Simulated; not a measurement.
# Nudged elastic band, with input and output: AlPH₄Cl₂

System: AlPH₄Cl₂.
Method: RKS PBE-D4/def2-SVP.

It belongs to a series of runs on one base structure; here: band between the two ends. Figures and captions count atoms from 1; the log counts them from 0 in places.

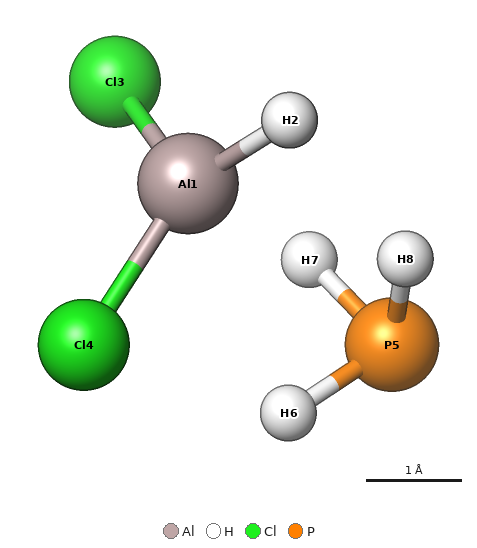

Figure 1. The structure as given in the input (ball-and-stick view, seen at a tilt; atoms are numbered from 1 in the order of the input). Sticks mark near contacts.

### The input
```yaml
crystal:
  periodic: [false, false, false]
  atoms:
    - { symbol: Al, position_ang: [0.051619, 0.038108, 0.101106] }
    - { symbol: H, position_ang: [-0.087554, 0.696272, 1.532503] }
    - { symbol: Cl, position_ang: [1.935558, -0.025888, -0.871399] }
    - { symbol: Cl, position_ang: [-1.665015, -0.27017, -1.105977] }
    - { symbol: P, position_ang: [0.190236, -3.017274, 1.173133] }
    - { symbol: H, position_ang: [-0.805674, -2.69931, 0.183162] }
    - { symbol: H, position_ang: [1.28022, -2.554644, 0.353955] }
    - { symbol: H, position_ang: [0.048309, -1.744996, 1.849516] }
basis:
  gaussian: { orbitals: def2-SVP }
hamiltonian:
  xc: pbe
  dispersion: d4
neb:
  order_check: false
  images: 5
  f_tol: 0.05
  max_iterations: 60
  final_atoms:
    - { symbol: Al, position_ang: [0.05612336, -0.82507566, -0.10132397] }
    - { symbol: H, position_ang: [0.30319187, 0.440844, 1.84873241] }
    - { symbol: Cl, position_ang: [1.79785924, 0.29333513, -0.56938008] }
    - { symbol: Cl, position_ang: [-1.81301074, -0.07058589, -0.75206662] }
    - { symbol: P, position_ang: [0.17409771, -2.94212776, 0.85374544] }
    - { symbol: H, position_ang: [-0.58218565, -3.49324086, -0.24356578] }
    - { symbol: H, position_ang: [1.44286199, -3.20281132, 0.22124053] }
    - { symbol: H, position_ang: [-0.43123877, 0.22176035, 1.95861707] }
  initial_path:
    images:
      - { positions_ang: [[0.051619, 0.038108, 0.101106], [-0.087554, 0.696272, 1.532503], [1.935558, -0.025888, -0.871399], [-1.665015, -0.27017, -1.105977], [0.190236, -3.017274, 1.173133], [-0.805674, -2.69931, 0.183162], [1.28022, -2.554644, 0.353955], [0.048309, -1.744996, 1.849516]] }
      - { positions_ang: [[0.04037899, 0.02495944, 0.06448344], [-0.05808584, 0.46790858, 1.65537574], [1.94331757, -0.02779083, -0.94970134], [-1.74438799, -0.17534528, -1.1176782], [0.15656233, -2.82586976, 1.05589884], [-0.76414388, -2.88671781, 0.10663017], [1.33128662, -2.6699894, 0.51371301], [0.04277119, -1.48505695, 1.88727735]] }
      - { positions_ang: [[0.02913899, 0.01181087, 0.02786088], [-0.02861767, 0.23954516, 1.77824847], [1.95107714, -0.02969366, -1.02800367], [-1.82376099, -0.08052055, -1.1293794], [0.12288867, -2.63446552, 0.93866467], [-0.72261375, -3.07412562, 0.03009833], [1.38235324, -2.78533479, 0.67347102], [0.03723337, -1.22511789, 1.92503869]] }
      - { positions_ang: [[0.01789898, -0.00133769, -0.00876167], [0.00085049, 0.01118175, 1.90112121], [1.95883671, -0.03159649, -1.10630601], [-1.90313398, 0.01430417, -1.1410806], [0.089215, -2.44306127, 0.82143051], [-0.68108363, -3.26153343, -0.0464335], [1.43341985, -2.90068019, 0.83322903], [0.03169556, -0.96517884, 1.96280004]] }
      - { positions_ang: [[0.03064044, -0.27591701, -0.03961577], [0.10163095, 0.1544025, 1.88365827], [1.90517755, 0.07671405, -0.9273307], [-1.8730929, -0.01399252, -1.01140927], [0.11750924, -2.60941677, 0.83220215], [-0.64811763, -3.33876924, -0.11214426], [1.43656723, -3.00139057, 0.62923286], [-0.12261588, -0.56953244, 1.96140572]] }
      - { positions_ang: [[0.0433819, -0.55049633, -0.07046987], [0.20241141, 0.29762325, 1.86619534], [1.8515184, 0.18502459, -0.74835539], [-1.84305182, -0.0422892, -0.88173794], [0.14580347, -2.77577226, 0.8429738], [-0.61515164, -3.41600505, -0.17785502], [1.43971461, -3.10210094, 0.4252367], [-0.27692733, -0.17388604, 1.96001139]] }
      - { positions_ang: [[0.05612336, -0.82507566, -0.10132397], [0.30319187, 0.440844, 1.84873241], [1.79785924, 0.29333513, -0.56938008], [-1.81301074, -0.07058589, -0.75206662], [0.17409771, -2.94212776, 0.85374544], [-0.58218565, -3.49324086, -0.24356578], [1.44286199, -3.20281132, 0.22124053], [-0.43123877, 0.22176035, 1.95861707]] }
```

Command:
```bash
dft run input.yaml --threads 2 --pin off --max-ram 3072MiB --backend cpu --events-out ev --progress --plain --runs-dir out
```

### Output
```
Engine: dft, aarch64-unknown-linux-gnu
Functional definition: PBE
  parameter kappa = 0.804
  parameter beta = 0.06672455060314922
  exchange = pbe_x(kappa = kappa, mu = beta*pi^2/3)
  correlation = pbe_c(beta = beta)
1022 factors; their error is unknown
mean field evaluation 1: about -40966.7603 eV, gradient 1.9e1 eV
mean field evaluation 2: about -40967.0036 eV, gradient 1.9e1 eV
mean field evaluation 4: about -40967.9552 eV, gradient 7.5e-1 eV
mean field evaluation 8: about -40967.9120 eV, gradient 6.3e-2 eV
mean field -40967.91199598 eV, -1505.5429968042 hartree, gradient 3.5e-5 eV, S^2 0.000000; 0 other end points of the search recorded, 0 dependent functions left out
the calculation of the forces begins
reference -40967.91203159 eV, -1505.5429981129 hartree; 33, 33 occupied and 59, 59 virtual orbitals, 1022 factors
1022 factors; their error is unknown
mean field evaluation 16: about -40966.8068 eV, gradient 2.1e1 eV
mean field -40968.12372870 eV, -1505.5507778382 hartree, gradient 1.7e-5 eV, S^2 0.000000; 0 other end points of the search recorded, 0 dependent functions left out
[... from here on the field's lines of each further geometry are left out, up to the last ...]
NEB iter   1: max|band force component| = 5.002e0 eV/Å  barrier→ = 2.1847 eV  barrier← = 2.3992 eV  Δτ_max = 0.2000 Å  (169 SCF iters)
NEB iter   2: max|band force component| = 2.027e0 eV/Å  barrier→ = 1.1514 eV  barrier← = 1.3659 eV  Δτ_max = 0.1948 Å  (152 SCF iters)
NEB iter   3: max|band force component| = 9.149e-1 eV/Å  barrier→ = 0.9102 eV  barrier← = 1.1247 eV  Δτ_max = 0.1103 Å  (139 SCF iters)
NEB iter   4: max|band force component| = 6.902e-1 eV/Å  barrier→ = 0.8340 eV  barrier← = 1.0485 eV  Δτ_max = 0.1935 Å  (133 SCF iters)
NEB iter   5: max|band force component| = 9.946e-1 eV/Å  barrier→ = 0.7514 eV  barrier← = 0.9658 eV  Δτ_max = 0.0673 Å  (137 SCF iters)
NEB iter   6: max|band force component| = 1.114e0 eV/Å  barrier→ = 0.7213 eV  barrier← = 0.9358 eV  CI = image 2  Δτ_max = 0.0966 Å  (131 SCF iters)
NEB iter   7: max|band force component| = 9.277e-1 eV/Å  barrier→ = 0.8162 eV  barrier← = 1.0307 eV  CI = image 2  Δτ_max = 0.1990 Å  (130 SCF iters)
NEB iter   8: max|band force component| = 9.637e-1 eV/Å  barrier→ = 0.9493 eV  barrier← = 1.1637 eV  CI = image 2  Δτ_max = 0.0610 Å  (135 SCF iters)
NEB iter   9: max|band force component| = 2.802e-1 eV/Å  barrier→ = 0.9022 eV  barrier← = 1.1167 eV  CI = image 2  Δτ_max = 0.0699 Å  (125 SCF iters)
NEB iter  10: max|band force component| = 1.186e-1 eV/Å  barrier→ = 0.9041 eV  barrier← = 1.1186 eV  CI = image 2  Δτ_max = 0.0345 Å  (132 SCF iters)
the calculation of the forces begins
reference -40968.10875831 eV, -1505.5502276863 hartree; 33, 33 occupied and 59, 59 virtual orbitals, 1022 factors
1022 factors; their error is unknown
mean field evaluation 544: about -40966.9970 eV, gradient 1.7e-3 eV
mean field -40966.99703890 eV, -1505.5093727517 hartree, gradient 1.5e-5 eV, S^2 0.000000; 1 other end points of the search recorded, 0 dependent functions left out
the calculation of the forces begins
reference -40966.99707327 eV, -1505.5093740146 hartree; 33, 33 occupied and 59, 59 virtual orbitals, 1022 factors
NEB iter  11: max|band force component| = 2.526e-2 eV/Å  barrier→ = 0.9014 eV  barrier← = 1.1159 eV  CI = image 2  Δτ_max = 0.0000 Å  (257 SCF iters)
```

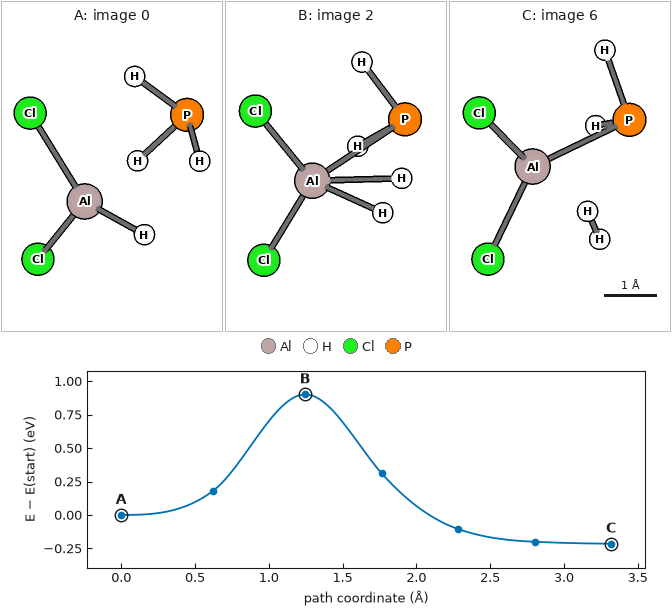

Figure 2. Images of the last band (counted from 0; ball-and-stick, seen at a tilt) above the energy along the path; the line is a cubic interpolation that uses the forces. The highest image is number 2, 0.901 eV above the start and 1.116 eV above the end (the climbing image); the end lies 0.214 eV below the start. The path is 3.32 Å long. The band converged in 11 iterations.

```
Total energy: -40967.23169758 eV, -1505.5179962991 hartree
Atom 0 at     0.078453    -0.421154     0.030673 Å, force     0.006882    -0.009913     0.008837 eV/Å
Atom 1 at    -0.050566     0.169393     1.640066 Å, force    -0.013664     0.010846    -0.004363 eV/Å
Atom 2 at     1.943631     0.096238    -0.813957 Å, force    -0.010431    -0.001383     0.008586 eV/Å
Atom 3 at    -1.741108    -0.144444    -1.005030 Å, force     0.009792     0.000793     0.003099 eV/Å
Atom 4 at     0.145014    -2.690542     1.194958 Å, force    -0.006726    -0.012763     0.007010 eV/Å
Atom 5 at    -0.768938    -2.889075     0.100462 Å, force    -0.004771    -0.000554     0.001881 eV/Å
Atom 6 at     1.340732    -2.744207     0.396920 Å, force     0.000457     0.009098    -0.009537 eV/Å
Atom 7 at     0.000481    -0.954111     1.671906 Å, force     0.018462     0.003876    -0.015513 eV/Å
Dipole moment:     0.019860    -0.241766     0.235214 e Å
this run last wrote the band of iteration 11 to [file]
```

### The last band as extended XYZ (Å, eV, eV/Å)
```
8
Properties=species:S:1:pos:R:3:forces:R:3 image=0 energy=-40968.13306
Al    0.0516    0.0381    0.1011   -0.0008  -0.0015   0.0012
H    -0.0876    0.6963    1.5325    0.0017   0.0016  -0.0025
Cl    1.9356   -0.0259   -0.8714   -0.0037   0.0015   0.0013
Cl   -1.6650   -0.2702   -1.1060    0.0028   0.0013  -0.0015
P     0.1902   -3.0173    1.1731    0.0062  -0.0011   0.0087
H    -0.8057   -2.6993    0.1832   -0.0024   0.0036  -0.0026
H     1.2802   -2.5546    0.3540   -0.0006  -0.0013  -0.0045
H     0.0483   -1.7450    1.8495   -0.0032  -0.0040  -0.0001
8
Properties=species:S:1:pos:R:3:forces:R:3 image=1 energy=-40967.95138
Al    0.0567   -0.1294    0.1006   -0.0350   0.4278   0.1041
H    -0.0552    0.3953    1.5986   -0.0153   0.3404  -0.0705
Cl    1.9375    0.0320   -0.8596   -0.0031  -0.0972  -0.0748
Cl   -1.7223   -0.1992   -1.0478    0.0282  -0.0899  -0.0774
P     0.1511   -2.8259    1.2469    0.0141  -0.1990   0.0763
H    -0.7667   -2.7892    0.1361    0.0081   0.1407   0.0693
H     1.3186   -2.6686    0.4184   -0.0362   0.1185   0.0437
H     0.0281   -1.3928    1.6228    0.0392  -0.6414  -0.0707
8
Properties=species:S:1:pos:R:3:forces:R:3 image=2 energy=-40967.23166
Al    0.0785   -0.4212    0.0307    0.0069  -0.0099   0.0088
H    -0.0506    0.1694    1.6401   -0.0137   0.0108  -0.0044
Cl    1.9436    0.0962   -0.8140   -0.0104  -0.0014   0.0086
Cl   -1.7411   -0.1444   -1.0050    0.0098   0.0008   0.0031
P     0.1450   -2.6905    1.1950   -0.0067  -0.0128   0.0070
H    -0.7689   -2.8891    0.1005   -0.0048  -0.0006   0.0019
H     1.3407   -2.7442    0.3969    0.0005   0.0091  -0.0095
H     0.0005   -0.9541    1.6719    0.0185   0.0039  -0.0155
8
Properties=species:S:1:pos:R:3:forces:R:3 image=3 energy=-40967.82176
Al    0.0945   -0.6343   -0.0487    0.0353  -0.5249  -0.2290
H    -0.0631    0.2187    1.7365   -0.0242   0.1118   0.2416
Cl    1.9170    0.1553   -0.7783   -0.0548   0.1324   0.0823
Cl   -1.7315   -0.0930   -0.9708    0.0314   0.1384   0.0826
P     0.1479   -2.6972    1.0978    0.0168  -0.0255  -0.2449
H    -0.7514   -3.0486    0.0358    0.0326  -0.3928  -0.1391
H     1.3619   -2.8724    0.3494    0.0299  -0.3328  -0.1167
H    -0.0277   -0.6063    1.7943   -0.0670   0.8934   0.3232
8
Properties=species:S:1:pos:R:3:forces:R:3 image=4 energy=-40968.23817
Al    0.0984   -0.7281   -0.1148   -0.0057  -0.0835  -0.0676
H    -0.0781    0.4000    1.8004   -0.0082   0.1620   0.0418
Cl    1.8805    0.2412   -0.7217   -0.0176   0.0526   0.0362
Cl   -1.7300   -0.0234   -0.9171    0.0091   0.0553   0.0310
P     0.1593   -2.7714    0.9860    0.0074  -0.0551  -0.0781
H    -0.7058   -3.2709   -0.0497    0.0277  -0.1784  -0.0460
H     1.3789   -3.0600    0.2782    0.0084  -0.1604  -0.0436
H    -0.0554   -0.3653    1.9547   -0.0212   0.2075   0.1263
8
Properties=species:S:1:pos:R:3:forces:R:3 image=5 energy=-40968.33319
Al    0.0753   -0.7879   -0.1310    0.0042  -0.0075  -0.0084
H     0.1144    0.5440    1.7945    0.0228   0.0191  -0.0023
Cl    1.8232    0.3155   -0.6067   -0.0132   0.0004   0.0168
Cl   -1.7604   -0.0443   -0.8786   -0.0028   0.0002   0.0046
P     0.1632   -2.8744    0.8938    0.0034  -0.0087  -0.0103
H    -0.6593   -3.4383   -0.1466    0.0041  -0.0172  -0.0091
H     1.3982   -3.1877    0.2202    0.0004  -0.0170  -0.0061
H    -0.2069   -0.1049    2.0703   -0.0189   0.0307   0.0148
8
Properties=species:S:1:pos:R:3:forces:R:3 image=6 energy=-40968.34754
Al    0.0561   -0.8251   -0.1013   -0.0001  -0.0036  -0.0017
H     0.3032    0.4408    1.8487    0.0081   0.0032  -0.0017
Cl    1.7979    0.2933   -0.5694    0.0013   0.0008   0.0009
Cl   -1.8130   -0.0706   -0.7521    0.0009   0.0005   0.0003
P     0.1741   -2.9421    0.8537    0.0001  -0.0018   0.0063
H    -0.5822   -3.4932   -0.2436   -0.0019   0.0020  -0.0006
H     1.4429   -3.2028    0.2212    0.0019   0.0008  -0.0049
H    -0.4312    0.2218    1.9586   -0.0103  -0.0017   0.0013
```

### Summary

```tsv
quantity	value
outcome	converged
highest image above the start	0.901 eV
highest image above the end	1.116 eV
hardware	2 threads of Arm Neoverse V2, 24 GiB of memory available, shared host
wall time	78 s (CPU time 2.5 min)
peak memory	0.14 GiB
```

### Notes

Whether the highest image is a saddle point, and of what order, was not checked.
